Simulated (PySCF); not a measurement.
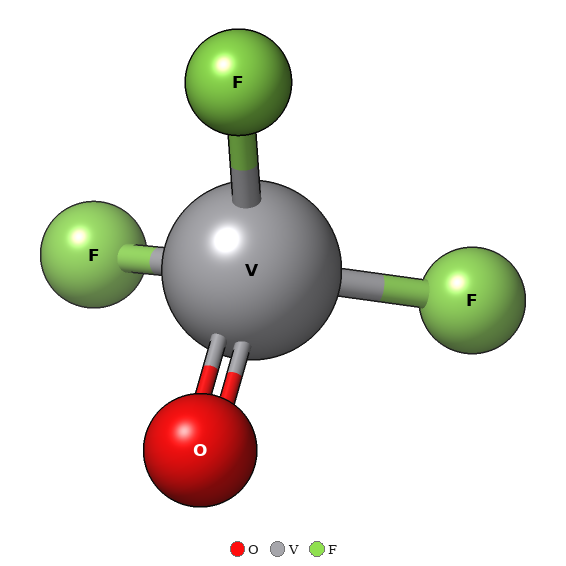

A ball-and-stick model of a molecule. Double and triple bonds are drawn as two and three sticks.

Charge 0, singlet. Computed geometry: GFN2-xTB optimisation. No frequency run is at hand to confirm it as a minimum.

Description:

Formula VOF₃. As SMILES it reads `[O]=[V]([F])([F])[F]`. This geometry has C3v symmetry. Coordination: 1 V tetrahedral.

The parts below concern this one geometry. Atoms keep their numbers from picture to picture.

NMR shielding

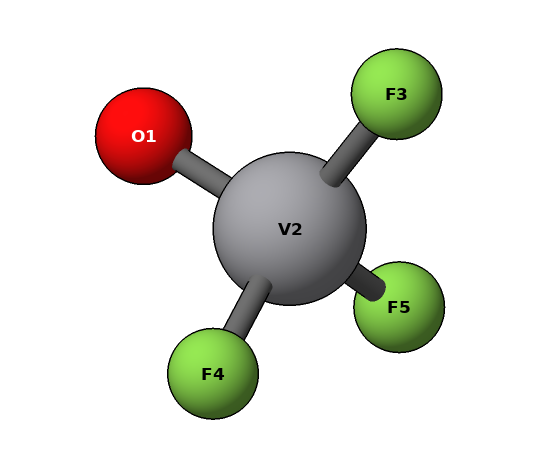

No frequency run is at hand to confirm it as a minimum. Properties computed with GIAO PBE0/pcSseg-1 NMR shielding, non-relativistic, gas phase (PySCF 2.14.0). Principal shieldings σ11 ≤ σ22 ≤ σ33, span Ω = σ33 − σ11, skew κ = 3(σiso − σ22)/Ω.

Give the shielding tensors of the F atoms.

```json
{"atom": "F3, F4, F5", "σ11": "−504.1", "σ22": "57.8", "σ33": "171.4", "σiso": "−91.6", "Ω": "675.5", "κ": "−0.66"}
```

Shieldings and span in ppm.

Charges

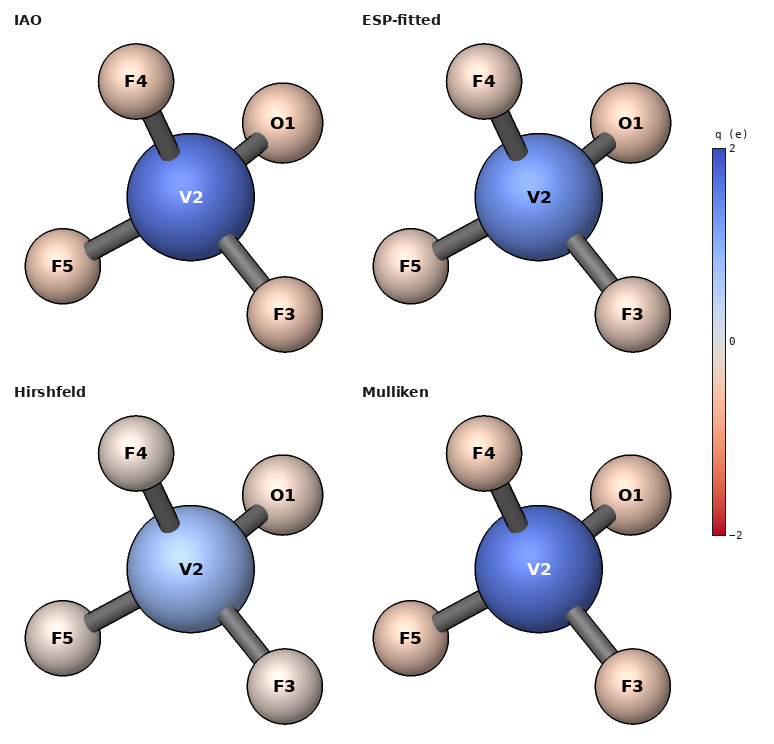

Atomic charges of one calculation by 4 schemes, on one colour scale. No frequency run is at hand to confirm it as a minimum. Level of theory: PBE0/pcSseg-1 (PySCF 2.14.0).

List the charges (e), one line for each set of equivalent atoms.

| atom | IAO | ESP-fitted | Hirshfeld | Mulliken |
| --- | --- | --- | --- | --- |
| O1 | −0.39 | −0.41 | −0.25 | −0.39 |
| V2 | 1.57 | 1.29 | 0.75 | 1.55 |
| F3, F4, F5 | −0.39 | −0.29 | −0.17 | −0.38 |

Electronic properties

No frequency run is at hand to confirm it as a minimum. Method: PBE0/pcSseg-1, gas phase (PySCF 2.14.0).

> Give the dipole moment at this level.

0.92 D.

> Estimate the HOMO energy (Kohn–Sham orbital).

−11.14 eV.

> What is the HOMO–LUMO gap?

7.93 eV.

Spin–spin coupling

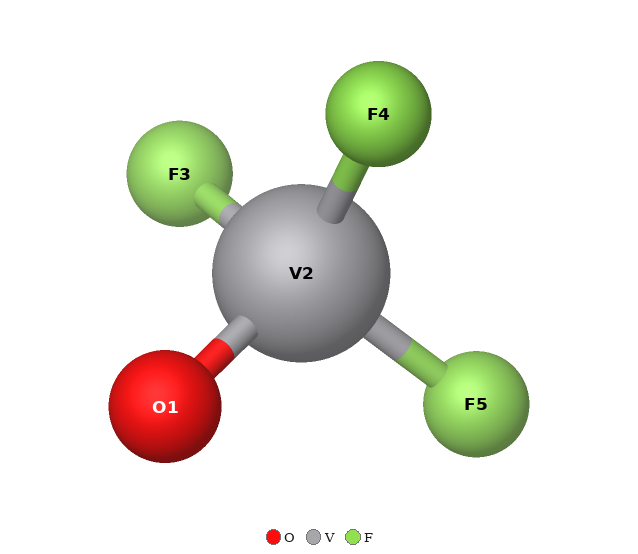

No frequency run is at hand to confirm it as a minimum. Level of theory: B3LYP/pcJ-1 (pcSseg-1 on V) indirect spin-spin coupling, non-relativistic, gas phase (PySCF 2.14.0). Isotopes: 19F, 17O.

Give the spin–spin coupling constants of these pairs, with the number of bonds between them: O1/F3, O1/F4, O1/F5, F3/F5, F3/F4, F4/F5.

| pair | bonds apart | J (Hz) |
| --- | --- | --- |
| O1, F3 | 2 | −18.4 |
| O1, F4 | 2 | −18.4 |
| O1, F5 | 2 | −18.4 |
| F3, F5 | 2 | 191.2 |
| F3, F4 | 2 | 191.1 |
| F4, F5 | 2 | 191.4 |

Density functionals are unreliable for couplings to fluorine, so those rows may be far off.

Mulliken values depend strongly on the basis set and can even reverse the polarity of a bond. The geometry is semi-empirical. Around V such bond lengths and angles can be off by a tenth of an ångström or more and by several degrees, and values that hang on the shape move with them.

Wall time of the runs with 5 atoms in the input: PBE0/pcSseg-1 NMR shielding, 12 s; B3LYP/pcJ-1 V:pcSseg-1 indirect spin-spin coupling, 22 s. They ran on one thread (processor not recorded). This isn't a like-for-like benchmark.
